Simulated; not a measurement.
# One crystal, many levels of theory: PtSe2/PtSe2 (1T bilayer)

Aim: the gap of PtSe2/PtSe2 (1T bilayer) at several levels of theory on one structure, with the time that each takes.

Calculated with an electronic-structure code; density functionals, hybrids and G0W0, plane waves, PAW.

### 1. The starting structure

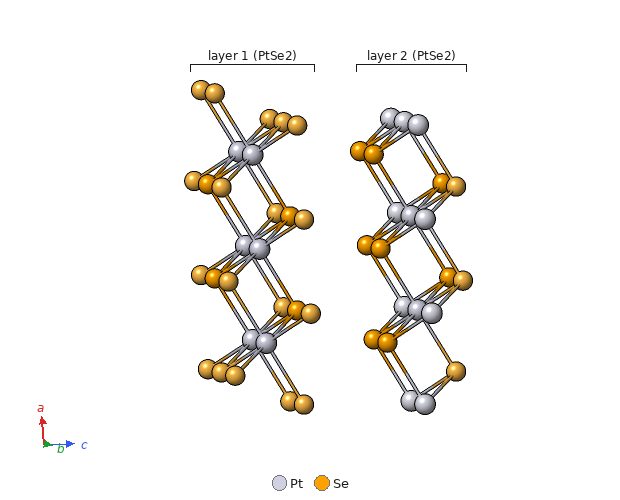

The starting structure, seen from the side, with the c axis across the page (platinum light grey, selenium orange). 2×1×1 cells are drawn. Some periodic images of atoms are drawn too.

The cell holds 6 atoms: 2 Pt and 4 Se. Cell: a = 3.710 Å, b = 3.710 Å, c = 39.600 Å, α = 90.0°, β = 90.0°, γ = 120.0°. Regions: layer 1 (PtSe2), 3 atoms (1 Pt and 2 Se); layer 2 (PtSe2), 3 atoms (1 Pt and 2 Se). Vacuum lies along c.

The structure was relaxed with PBE-D3(BJ). The runs that relaxed it are not among those shown. Spin-orbit coupling is left out unless a step names it. The default PAW set here is soft_2. Its files were made with PBE. The Coulomb interaction is cut off across the vacuum.

### 2. PBE on the 6×6×1 mesh

Levels along a band path and on the mesh show where this functional puts the band edges.

This step: DFT, PBE, plane waves, PAW.

Input file input.yaml:

```yaml
crystal:
  lattice:
    - [3.7095733006, 0.0, 0.0]
    - [-1.8547866503, 3.2125847155, 0.0]
    - [0.0, 0.0, 39.6]
  atoms:
    - { symbol: Pt, position: [0.0, 0.0, 0.429850082] }
    - { symbol: Se, position: [0.3333333333, 0.6666666667, 0.4631258126] }
    - { symbol: Se, position: [0.6666666667, 0.3333333333, 0.3963541962] }
    - { symbol: Pt, position: [0.3333333333, 0.6666666667, 0.570149918] }
    - { symbol: Se, position: [0.6666666667, 0.3333333333, 0.6036458038] }
    - { symbol: Se, position: [0.0, 0.0, 0.5368741874] }
  periodic: [true, true, false]
kpoints:
  mp_grid: { grid: [6, 6, 1] }
  band_path:
    path:
      - [0, 0, 0]
      - [0.5, 0, 0]
      - [0.3333333333333, 0.3333333333333, 0]
      - [0, 0, 0]
    npoints: 10
hamiltonian:
  xc: pbe
scf:
  occupations: { method: fermi_dirac, width: 0.02 }
  n_extra_bands: 6
output:
  eigenvalues: true
  write_density: true
  write_potential: true
  elf: true
  volumetric_format: npy
```

The run is started by

```
> dft run input.yaml --threads 8 --pin off --max-ram 17510MiB --backend cpu --events-out ev --progress --plain --runs-dir out
```

Numbers of over 12 decimals in the logs are rounded to 6 here.

Output:

```text
scf.n_extra_bands = 6 over 50 filled bands (N_el = 100.0): the run solves 56 bands
Engine: dft, aarch64-unknown-linux-gnu
Pseudopotentials: kind: paw
Pseudopotential: Pt, paw, valence charge 18, recommended cutoff 420 eV (normal), Pt.paw
Pseudopotential: Se, paw, valence charge 16, recommended cutoff 420 eV (normal), Se.paw
Functional definition: PBE
  parameter kappa = 0.804
  parameter beta = 0.066725
  exchange = pbe_x(kappa = kappa, mu = beta*pi^2/3)
  correlation = pbe_c(beta = beta)
Crystal: 6 atoms, lattice volume = 471.926 Å³
Basis set: ecut = 420 eV, 9289 PW (Γ)
Bands: 56, of which v1, the nominal top of the filled ones, is band 50 counted from 1 (49 counted from 0)
Symmetry: 12 space group operations
Space group: P-3m1 (ITA 164), of the structure as read, at distance tolerance 7.8e-5 Å
k-points: 7 of 36
Non-local potential: Pt, projectors of the file, l = 0: 3, l = 1: 2, l = 2: 2, l = 3: 1
Non-local potential: Se, projectors of the file, l = 0: 2, l = 1: 2, l = 2: 3, l = 3: 1
PAW form: soft (Blöchl's): semilocal exchange-correlation on the pseudo side does not see the compensation charge
PAW one-centre angular grid: Pt, 590 points (default); XC on 64 Gauss nodes
PAW one-centre angular grid: Se, 590 points (default); XC on 64 Gauss nodes
Initial density: superposition of atomic densities (neutral atoms: chi_scale 0, normalization atom), corrected by the library's trained network
Initial wavefunctions: pseudopotential atomic-orbital guess
Functional: x = pbe(κ = 0.804, μ = 0.219515), c = pbe(β = 0.066725)
SCF iter   1: F=—  HF=-46924.651921 eV  |F-HF|=—  |Δ(HF+E_count)|=         —  Δρ=1.71e-3  dr2=3.52e-2  ethr=1.77e-3  ⟨swp⟩=13.1  Hψ=2152  notcnv=0
preconditioner: auto → Resta (q_TF=auto, 2.107 Å⁻¹)  ε∞=3.0  [insulator: Δε(μ)=0.966 eV  Ē_g=7.990 eV  σ=0.020 eV  W_gap=1.00  n_scr=80 (ndim 8)  ℏωp=11.3 eV  f_vac=0.710  D(μ)=0.00/eV (n_scr^D=0)  ε∞_Penn≈3.0  vacuum switching on, ρ_ref=4.6e-3 e/Å³]
SCF iter   2: F=—  HF=-46924.642371 eV  |F-HF|=—  |Δ(HF+E_count)|=   9.55e-3  Δρ=1.41e-3  dr2=5.37e-2  ethr=3.52e-5  ⟨swp⟩=4.1  Hψ=1052  notcnv=0  defer=12
SCF iter   3: F=—  HF=-46924.638412 eV  |F-HF|=—  |Δ(HF+E_count)|=   3.96e-3  Δρ=5.33e-4  dr2=3.81e-3  ethr=3.52e-5  ⟨swp⟩=3.1  Hψ=532  notcnv=0  defer=12
SCF iter   4: F=—  HF=-46924.638607 eV  |F-HF|=—  |Δ(HF+E_count)|=   1.95e-4  Δρ=3.83e-4  dr2=9.72e-4  ethr=3.81e-6  ⟨swp⟩=3.0  Hψ=651  notcnv=0  defer=12
SCF iter   5: F=—  HF=-46924.638617 eV  |F-HF|=—  |Δ(HF+E_count)|=   9.52e-6  Δρ=7.25e-5  dr2=2.58e-5  ethr=9.72e-7  ⟨swp⟩=3.0  Hψ=595  notcnv=0  defer=12
SCF iter   6: F=—  HF=-46924.638736 eV  |F-HF|=—  |Δ(HF+E_count)|=   1.19e-4  Δρ=2.79e-5  dr2=5.05e-6  ethr=2.58e-8  ⟨swp⟩=3.7  Hψ=913  notcnv=0  defer=12
SCF iter   7: F=—  HF=-46924.638744 eV  |F-HF|=—  |Δ(HF+E_count)|=   7.55e-6  Δρ=7.96e-6  dr2=4.42e-7  ethr=5.05e-9  ⟨swp⟩=2.9  Hψ=624  notcnv=0  defer=12
SCF iter   8: F=-46924.638745 eV  HF=-46924.638745 eV  |F-HF|=1.29e-7  |Δ(HF+E_count)|=   8.14e-7  Δρ=2.79e-6  dr2=3.42e-8  ethr=1.00e-10  ⟨swp⟩=14.3  Hψ=1538  notcnv=0
SCF 1 converged in 8 iterations: F = -46924.638745 eV  dr2 = 3.42e-8
[...]
NSCF: frozen V_eff on 31 k-points
WARN: The output density's exchange-correlation potential varies sharply where the density is thin. Do not read a vacuum level from v_tot or v_xc, or from such a field of the output density. On a cell that repeats whose density bears no net charge and no dipole along the vacuum's axis use v_es (v_loc + v_h of the components); under efield.dipole_correction with no amplitude use v_es + v_field, which holds any externa [...]
SCF converged after 8 iterations
Free energy (F): -46924.638745 eV
Harris-Foulkes:  -46924.638745 eV  (|F-HF|=1.29e-7)
Internal energy: -46924.638745 eV  (E = F + TS)
E sigma→0 (E₀):  -46924.638745 eV
Fermi energy:    -4.746281 eV
--- Per-component energies (eV) ---
  E_band       = -3696.376784
  E_kinetic    = 1747.537286
  E_local      = -503256.219017  (includes V_loc(G=0)·N_el)
  E_nonlocal   = -1981.784931
  E_hartree    = 250249.048293
  E_xc         = -940.142641
  E_vxc        = -998.055788  (∫ρ·V_xc dr)
  E_paw        = -26555.395308  (= ΣΔE_a)
  E_vpaw       = 294.068598  (= ΣTr[D̂ρ^β])
  E_aug_tail   = -0.001962  (compensation charges beyond the density's cutoff)
  E_ewald      = 233812.319536
  E_smearing   = -0.000000  (= −TS)
  E_closure    = 0.000000  (closes the sum)
  Σ components = -46924.638745   (vs F -46924.638745, Δ=0.00e0)
--- Band table (eV; the first three rows and the last of 7) ---
  k-point 0: bands = [... 46 lower, -5.7700, -5.6292, -5.6292, -5.5022, -2.7943, -2.7943, -2.6659, -2.6659, ... 2 higher]
  k-point 1: bands = [... 46 lower, -5.8695, -5.8481, -5.6824, -5.2336, -4.0925, -3.7960, -3.1546, -2.9414, ... 2 higher]
  k-point 2: bands = [... 46 lower, -6.6058, -6.4919, -6.4482, -6.0836, -4.1517, -3.4432, -3.2568, -2.9452, ... 2 higher]
  k-point 6: bands = [... 46 lower, -6.7213, -6.6177, -6.6167, -6.6167, -4.2793, -3.9179, -3.9179, -3.5480, ... 2 higher]
```

The job ended after 3.8 s (8 threads of Arm Neoverse V2, shared host; peak memory 1.4 GiB; 29 s of CPU time).

Numbers from this step:

```yaml
filled_bands: 50
gap: 0.6602 eV
valence_top_at: k = (0.067, 0.067, 0.000)
conduction_bottom_at: k = (0.250, 0.000, 0.000)
least_direct_gap: 1.104 eV
cell_height: 39.6 Å
thickness_between_outer_atoms: 8.209 Å
ionisation_potential_top_face: 5.137 eV
electron_affinity_top_face: 4.477 eV
```

Over mesh and path the gap is 0.660 eV, from k = (0.067, 0.067, 0.000) to k = (0.250, 0.000, 0.000). The least direct gap found is 1.104 eV, at k = (0.200, 0.000, 0.000). On the 6×6×1 mesh alone the same run gives 0.954 eV, so that mesh misses an edge of PBE: 0.954 − 0.660 = +0.294 eV. The program's warnings for this run: xc potential rough in thin density.

### 3. PBE+SOC on the 6×6×1 mesh

This run has two-component orbitals with spin-orbit coupling.

This step: DFT, PBE with spin-orbit coupling, plane waves, PAW.

input.yaml, the sections that differ from step 2:

```yaml
kpoints:
  mp_grid: { grid: [6, 6, 1] }
  band_path:
    path:
      - [0.0, 0.0, 0.0]
      - [0.5, 0.0, 0.0]
      - [0.3333333333, 0.3333333333, 0.0]
      - [0.0666666667, 0.0666666667, 0.0]
      - [0.25, 0.0, 0.0]
      - [0.2, 0.0, 0.0]
    npoints: 1
scf:
  occupations: { method: fermi_dirac, width: 0.02 }
  n_extra_bands: 12
magnetization:
  noncollinear: true
  spin_orbit: true
output:
  eigenvalues: true
# crystal, hamiltonian: as in step 2
```

Output:

```text
[...]
non-collinear run that drives no moment, with spin-orbit: no starting moment large enough to seed its density (crystal.atoms[].spin), no starting occupations that ask for one, no magnetisation constraint and no magnetic field, so the semilocal B_xc is pinned to zero
Crystal: 6 atoms, lattice volume = 471.926 Å³
Basis set: ecut = 420 eV, 9289 PW (Γ)
Bands: 112, of which v1, the nominal top of the filled ones, is band 100 counted from 1 (99 counted from 0)
Symmetry: 12 space group operations + 12 with time reversal
[...]
k-points: 7 of 36
Projection manifold: j_resolved (fully-relativistic pseudo-atomic orbitals)
[...]
SCF iter   1: F=—  HF=-46996.166625 eV  |F-HF|=—  |Δ(HF+E_count)|=         —  Δρ=4.29e-2  dr2=9.25e0  dr2_m=0.00e0 (ungated)  ethr=3.10e-3  |M|=0.00e0 ∫|m|=0.00e0 μB  |m|>n=0.0e0 m-floor=0.0e0 τ_xc=0.0e0  β_m=0.30  ⟨swp⟩=14.7  Hψ=2552  notcnv=0
[...]
site 1: m = (+0.0000, +0.0000, +0.0000) μB, |m| = 0.0000 μB  (R = 1.04 Å)
  site 2: m = (+0.0000, +0.0000, +0.0000) μB, |m| = 0.0000 μB  (R = 1.04 Å)
  site 3: m = (+0.0000, +0.0000, +0.0000) μB, |m| = 0.0000 μB  (R = 1.04 Å)
  site 4: m = (+0.0000, +0.0000, +0.0000) μB, |m| = 0.0000 μB  (R = 1.04 Å)
  site 5: m = (+0.0000, +0.0000, +0.0000) μB, |m| = 0.0000 μB  (R = 1.04 Å)
Free energy (F): -46994.517684 eV
[...]
Internal energy: -46994.517684 eV  (E = F + TS)
E sigma→0 (E₀):  -46994.517684 eV
Fermi energy:    -4.710144 eV
[...]
--- Band table (eV; the first three rows and the last of 7) ---
  k-point 0: bands = [... 96 lower, -5.4268, -5.4268, -5.3988, -5.3988, -2.8146, -2.8146, -2.7776, -2.7776, ... 8 higher]
  k-point 1: bands = [... 96 lower, -5.5998, -5.5998, -5.1760, -5.1760, -4.0848, -4.0848, -3.7940, -3.7940, ... 8 higher]
  k-point 2: bands = [... 96 lower, -6.2817, -6.2817, -5.9813, -5.9813, -4.1260, -4.1260, -3.4354, -3.4354, ... 8 higher]
  k-point 6: bands = [... 96 lower, -6.5406, -6.5406, -6.5153, -6.5153, -4.2642, -4.2642, -3.9112, -3.9112, ... 8 higher]
[key lines of the parts left out:]
SCF converged after 10 iterations
Magnetization: |M| = 0.0000 μB,  M = (+0.0000, +0.0000, +0.0000) μB
```

Run time: 26 s. Hardware: 8 threads; peak memory 4 GiB.

This step gave:

```
gap                             : 0.6424 eV
valence top at                  : k = (0.067, 0.067, 0.000)
conduction bottom at            : k = (0.250, 0.000, 0.000)
least direct gap                : 1.035 eV
cell height                     : 39.6 Å
thickness between outer atoms   : 8.209 Å
ionisation potential (top face) : 5.091 eV
electron affinity (top face)    : 4.448 eV
```

Over mesh and listed points the gap is 0.642 eV, from k = (0.067, 0.067, 0.000) to k = (0.250, 0.000, 0.000). The least direct gap found is 1.035 eV, at k = (0.200, 0.000, 0.000). On the 6×6×1 mesh alone the same run gives 0.912 eV, so that mesh misses an edge of PBE+SOC: 0.912 − 0.642 = +0.270 eV. PBE+SOC against PBE: 0.642 − 0.660 = −0.018 eV, with the same mesh, set of files (read in its fully relativistic form for the spin-orbit run) and cutoff, and both edges at the same k points. The spin-orbit run sees mesh and listed points alone, so its gap is an upper bound: the coupling can move an edge off these points, and the change over the zone, its sign included where it is small, is not known.

### 4. HSE06 on the 6×6×1 mesh

HSE06 mixes in a quarter of exact exchange at short range.

This step: DFT, HSE06, plane waves, PAW.

Edit input.yaml of step 3 so:

```diff
@@ -25,9 +25,6 @@
 hamiltonian:
-  xc: pbe
+  xc: hse06
 scf:
-  occupations: { method: fermi_dirac, width: 0.02 }
-  n_extra_bands: 12
-magnetization:
-  noncollinear: true
-  spin_orbit: true
+  occupations: { method: fixed }
+  n_extra_bands: 6
 output:
```

Output:

```text
[...]
davidson cushion auto → on  (no smearing: the cushion is to keep the highest requested band from converging to the state above it; pin scf.eigensolver.cushion to override)
Crystal: 6 atoms, lattice volume = 471.926 Å³
Basis set: ecut = 420 eV, 9289 PW (Γ)
Bands: 56, of which v1, the nominal top of the filled ones, is band 50 counted from 1 (49 counted from 0)
Symmetry: 12 space group operations
[...]
k-points: 7 of 36
[...]
k-point 0: bands = [... 46 lower, -6.2366, -6.0809, -6.0809, -5.8916, -2.6156, -2.6156, -2.4744, -2.4744, ... 2 higher]
  k-point 1: bands = [... 46 lower, -6.4692, -6.4130, -6.2294, -5.7075, -4.0026, -3.6916, -2.9733, -2.7366, ... 2 higher]
  k-point 2: bands = [... 46 lower, -7.3281, -7.1856, -7.1462, -6.7116, -4.0359, -3.2798, -3.0680, -2.7183, ... 2 higher]
  k-point 6: bands = [... 46 lower, -7.6806, -7.5616, -7.5306, -7.5306, -4.1620, -3.7523, -3.7523, -3.3379, ... 2 higher]
  the weakly bound empty levels are not read free of the cell's end (exact_exchange)
[key lines of the parts left out:]
Free energy (F): -46935.131562 eV
Fermi energy:    -5.707467 eV
```

It took 2.1 min on 8 threads; peak memory 8.4 GiB; 15 min of CPU time.

Numbers from this step:

```
gap                             : 1.192 eV
valence top at                  : k = (0.067, 0.067, 0.000)
conduction bottom at            : k = (0.250, 0.000, 0.000)
least direct gap                : 1.680 eV
ionisation potential (top face) : 5.582 eV
electron affinity (top face)    : 4.390 eV
exact-exchange fraction         : 0.25
```

Over mesh and listed points the gap is 1.192 eV, from k = (0.067, 0.067, 0.000) to k = (0.250, 0.000, 0.000). The least direct gap found is 1.680 eV, at k = (0.200, 0.000, 0.000). On the 6×6×1 mesh alone the same run gives 1.545 eV, so that mesh misses an edge of HSE06: 1.545 − 1.192 = +0.353 eV. HSE06 against PBE: 1.192 − 0.660 = +0.532 eV, with the same mesh, files and cutoff, and both edges at the same k points.

### 5. G0W0@PBE, 6×6×1 mesh, 696 empty bands, screening to 75 eV

G0W0 replaces the xc potential by a self-energy built once from the orbitals of the start. Levels are corrected in the window of bands that the input names, at points of the mesh.

This step: G0W0 on PBE, plane waves, PAW.

Edit input.yaml of step 4 so:

```diff
@@ -15,17 +15,12 @@
   mp_grid: { grid: [6, 6, 1] }
-  band_path:
-    path:
-      - [0.0, 0.0, 0.0]
-      - [0.5, 0.0, 0.0]
-      - [0.3333333333, 0.3333333333, 0.0]
-      - [0.0666666667, 0.0666666667, 0.0]
-      - [0.25, 0.0, 0.0]
-      - [0.2, 0.0, 0.0]
-    npoints: 1
 hamiltonian:
-  xc: hse06
+  xc: pbe
 scf:
   occupations: { method: fixed }
-  n_extra_bands: 6
-output:
-  eigenvalues: true
+  convergence: { dr2_threshold: 1.0e-10 }
+gw:
+  n_empty_bands: 696
+  ecut_chi: 75.0
+  qp_bands: [v2, c2]
+  qp_kpoints: band_edges
+  screening: { model: contour_deformation }
```

Output:

```text
[...]
Crystal: 6 atoms, lattice volume = 471.926 Å³
Basis set: ecut = 420 eV, 9289 PW (Γ)
Bands: 60, of which v1, the nominal top of the filled ones, is band 50 counted from 1 (49 counted from 0)
Symmetry: 12 space group operations
[...]
k-points: 7 of 36
[...]
1    52     -3.7960   -16.2310    -2.6606   -19.2883  0.7169    -3.3918    -3.3993  root
[...]
6    49     -6.6167   -24.8686     3.3633   -21.2628  0.6925    -6.8621    -6.8592  root
     6    50     -6.6167   -24.8686     3.3633   -21.2628  0.6925    -6.8621    -6.8592  root
     6    51     -4.2793   -15.3493    -2.8136   -18.5247  0.7215    -3.9125    -3.9174  root
     6    52     -3.9179   -15.9310    -2.9813   -19.3376  0.7123    -3.4843    -3.4926  root
[key lines of the parts left out:]
SCF converged after 10 iterations
Free energy (F): -46924.638745 eV
Fermi energy:    -5.233655 eV
```

It took 5.7 min on 8 threads; peak memory 11 GiB.

Numbers from this step:

| Property | Result |
| --- | --- |
| bands summed | 746 |
| plane waves in the screening matrix | 745 |
| G0W0 gap over the corrected points | 1.510 eV |
| k of the valence top | 0, 0.1667, 0 |
| k of the conduction bottom | 0.3333, 0.3333, 0 |
| starting gap on the mesh | 0.9544 eV |
| Z at the valence top | 0.7179 |
| Z at the conduction bottom | 0.7215 |
| least direct G0W0 gap over the corrected points | 1.715 eV |

Over 6 of 7 irreducible mesh points the G0W0 gap is 1.510 eV, from k = (0.000, 0.167, 0.000) to k = (0.333, 0.333, 0.000). The PBE gap of this run on the mesh is 0.954 eV. The two states that bound the G0W0 gap lie that far apart at the start, so the correction of the gap is 1.510 − 0.954 = +0.556 eV.

(Part 1 of 2 ends here.)

[Paths, hosts, dates, memory and timing lines, banners, echoed tables and standing remarks are left out of the program output.]

[Logs are printed without paths, hosts, clocks, repeated set-up lines and the standing remarks that a program may print on its own settings, such as how far it seeks lower states.]

[Runs of the session that timed out or met a known fault of the program may be left out.]

[Cells called generated may have been cut or substituted from an entry of the Crystallography Open Database or the Materials Project.]

[Hosts, paths, dates, database ids (printed as entryN), source tags and the programs' standing remarks are cut or masked in the printed files.]
